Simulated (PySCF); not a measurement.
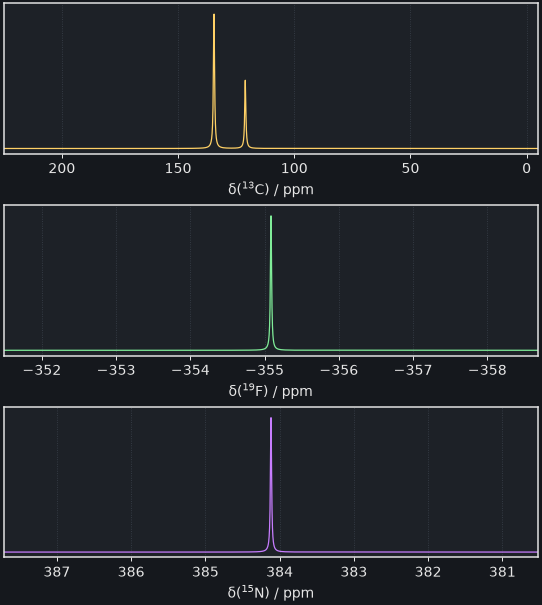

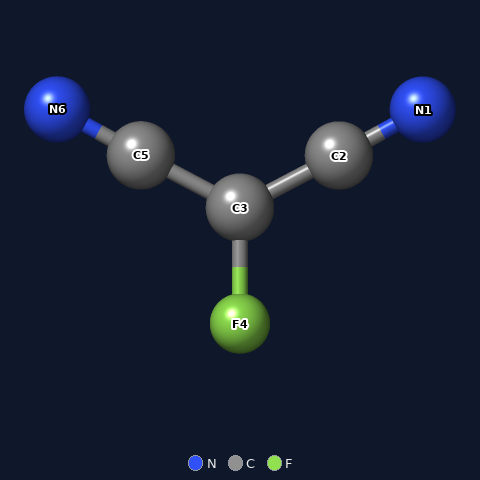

Spectrum and numbered structure of C₃FN₂⁻, SMILES N#C[C-](F)C#N. GIAO shifts, PBE0/pcSseg-1, PySCF 2.14.0, at a GFN2-xTB geometry (no frequency check), against TMS for ¹³C, CFCl₃ for ¹⁹F and NH₃ for ¹⁵N computed at the same level (¹⁹F: this reference is a hard case for the method, so all values can be off together by tens of ppm, and differences between signals are safer; ¹⁵N: a single molecule, while the usual scales start at liquid NH₃ or nitromethane; multiply bonded nitrogen can come out tens of ppm too deshielded). Gas phase, fully decoupled, line heights follow the number of nuclei, widths are arbitrary (no quadrupolar broadening); values of one conformer, averaged over methyl-type rotors and exact or near symmetry.

**Assign the ¹³C signals to the numbered atoms.**

```
δ (ppm)  nuclei   atoms
  134.5       2  C2, C5
  121.1       1      C3
```

**Where does the ¹⁹F line lie?**

At −355.1 ppm (F4).

**Where does the ¹⁵N line lie?**

At 384.1 ppm (N1 and N6).

Caveats: the tight-binding geometry is rougher than a DFT one and adds to the error; an anion in a basis that has no diffuse functions.

Time and hardware: a run of the PBE0/pcSseg-1 NMR shielding calculation behind this (6 atoms in its input) took 7.2 s (wall time) on one thread of Arm Neoverse V2, with a peak memory of 0.43 GiB. The host was shared with other jobs.
